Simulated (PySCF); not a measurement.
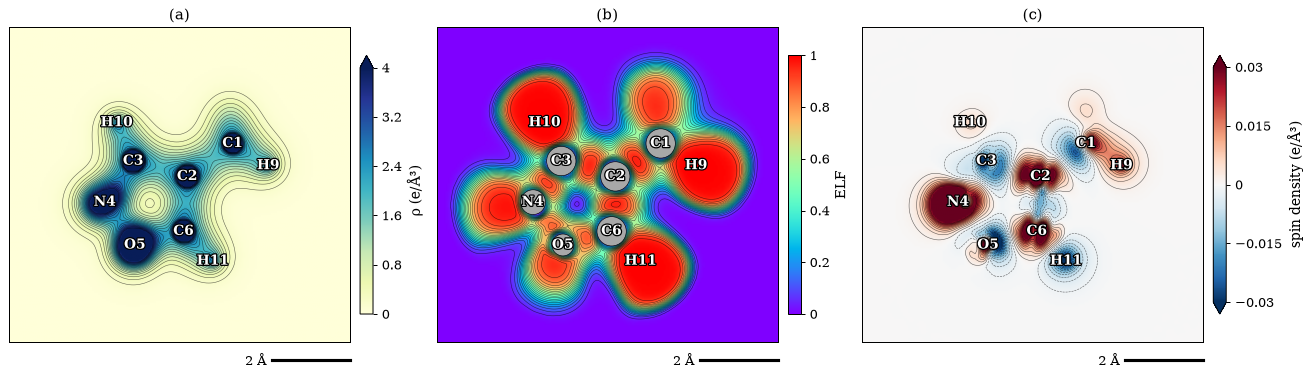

The picture shows: C4H5NO (charge +1, doublet). (a) total electron density; (b) ELF; (c) spin density (α minus β) on the plane of atoms C3, C2 and C6. Grey discs cover the atomic cores in the ELF map.

Geometry: GFN2-xTB.

The calculation used UKS B3LYP, pcH-1 on C H N O, non-relativistic, mean-field spin-orbit, GIAO (PySCF 2.14.0, density-fitted response routines).

Input

```
{"job": {"kind": "epr", "basis": "pcH-1"}, "charge": 1, "multiplicity": 2}
C     -1.356868    -0.371641    -0.477312
C     -0.067281     0.023583     0.050442
C      0.936903    -0.815700     0.659367
N      2.015427    -0.131164     0.794356
O      1.792359     1.156988     0.472899
C      0.602583     1.266022    -0.041296
H     -1.265756    -0.947892    -1.412472
H     -1.875976    -1.041283     0.213066
H     -1.949780     0.504893    -0.750621
H      0.893572    -1.865733     0.880331
H      0.280241     2.224598    -0.414723
```

Command:

```sh
OMP_NUM_THREADS=1 python probes_run.py task.json out
```

> Describe what can be read from this map.

- The plane passes through C, N, O and H nuclei.
- C–N (1.28 Å): ρ at the midpoint is about 2.8 e/Å³; the ELF peaks at about 0.90 between the atoms (a covalent bond).
- C–O (1.30 Å): ρ is about 2.7 e/Å³ halfway; the ELF peaks at about 0.90 between the atoms (a short, strongly polar bond).
- N–O (1.35 Å): ρ at the midpoint is about 2.5 e/Å³; the ELF peaks at about 0.85 between the atoms: localised, covalent bonding.
- C–C (1.41 Å): ρ is about 2.1 e/Å³ halfway; the ELF peaks at about 0.95 between the atoms: a covalent bond.
- C–H (1.07 Å): the density is about 2.2 e/Å³ at the midpoint; the ELF climbs to about 1 towards the hydrogen, as it does in any bond to H: a covalent bond by its length.
- The ELF also peaks beside O5 and N4, away from the bonds: non-bonding electrons, paired or unpaired.
- The unpaired spin (1 electron) lies mostly on C6 (about 0.3), C2 (about 0.3) and N4 (about 0.2), in electrons by Hirshfeld's partition.

Time and hardware: the PySCF run behind this (11 atoms in its input) took 75 s of wall time on one thread of Intel Xeon at 2.5 GHz, with a peak memory of 0.79 GiB. The host was shared, so the time is rough.
